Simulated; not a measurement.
# Distances in amorphous Zn₀.₆₇Hg₀.₃₃Te₀.₅₈Se₀.₄₂

Amorphous Zn₀.₆₇Hg₀.₃₃Te₀.₅₈Se₀.₄₂ at 6.46 g/cm³. The cell comes from a melt at 2500 K, run with the Stillinger–Weber potential of Zhou and co-workers (2013) and cooled to 700 K at 50 K/ps, then annealed at 1000 K for 20 ps; the structure is a snapshot at 700 K. The density is an input, not a result. g(r) compares the number of pairs at each distance with that of a uniform spread of atoms, here smoothed by 0.07 Å. Other pairs aren't drawn.

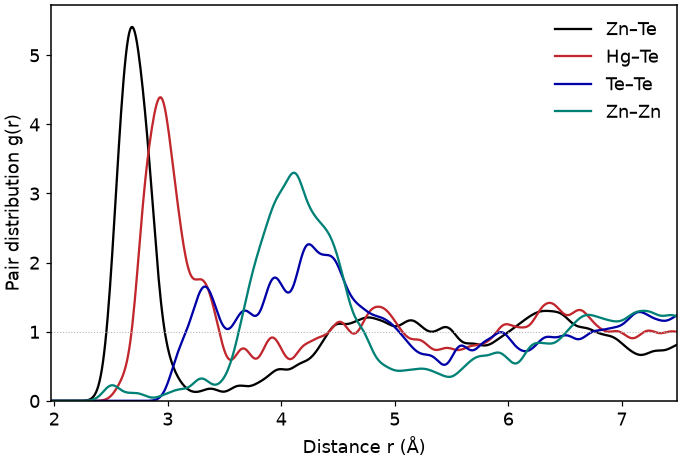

g(r) of Zn–Te peaks at 2.7 Å. Counted to 3.3 Å, a Zn atom has 1.9 Te neighbours on average. Its Se neighbours aren't counted here. g(r) of Hg–Te peaks at 2.9 Å. Counted to 3.6 Å, a Hg atom has 2.6 Te neighbours on average, and 0.1 Å less or more makes that 2.5 or 2.8. Its Se neighbours aren't counted here.

Unless a measurement is named, the values are calculated.

The run (SCF and DOS, PBE, Zn151Hg73Te129Se95, 448 atoms, k-mesh 1×1×1, cutoff 420 eV) took 23 s on 1 × NVIDIA GB200 with 32 threads of Arm Neoverse V2, shared host.
